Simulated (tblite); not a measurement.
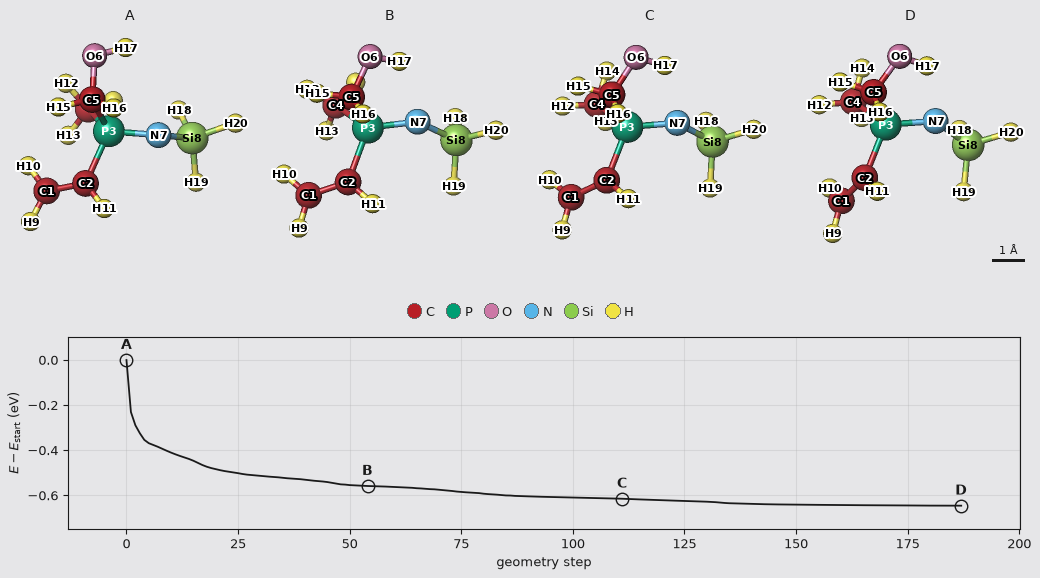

Frames of a relaxation of C4H12NOPSi, marked on the history of the run. Style: ball-and-stick. Shown at a tilt.

The calculation used GFN2-xTB geometry optimisation, gas phase in tblite. 

Q: Describe the path.

A: The atom that moves furthest after the best rigid fit is H14 (1.62 Å). By element the largest moves are H 1.62 Å, O 0.82 Å, C 0.64 Å, N 0.51 Å, Si 0.25 Å, P 0.23 Å. Some distances before and after: N7–Si8 1.763 → 1.720 Å, C4–H13 1.131 → 1.089 Å, O6–H17 1.015 → 0.975 Å, P3–C5 1.816 → 1.849 Å. Among the angles between lasting bonds that change: C2–P3–N7 109.1° → 116.2°, P3–C4–H14 113.4° → 106.5°, P3–C2–H11 119.4° → 112.9°. Among other motions, groups turn about P3–C4 by about 60°, C2–P3 by about 45°, P3–C5 by about 45°. Over 187 geometry steps the energy falls by 0.645 eV. From step 0 to 54: H14 moves most (0.82 Å), energy −0.558 eV. From step 54 to 111: H13 moves most (0.68 Å), energy −0.056 eV. From step 111 to 187: H10 moves most (0.88 Å), energy −0.031 eV.

Run time: the GFN2-xTB geometry optimisation behind this (20 atoms in its input) took 1.4 s of wall time on one thread of Intel Xeon 6975P-C, with a peak memory of 0.18 GiB. The host was shared with other jobs.
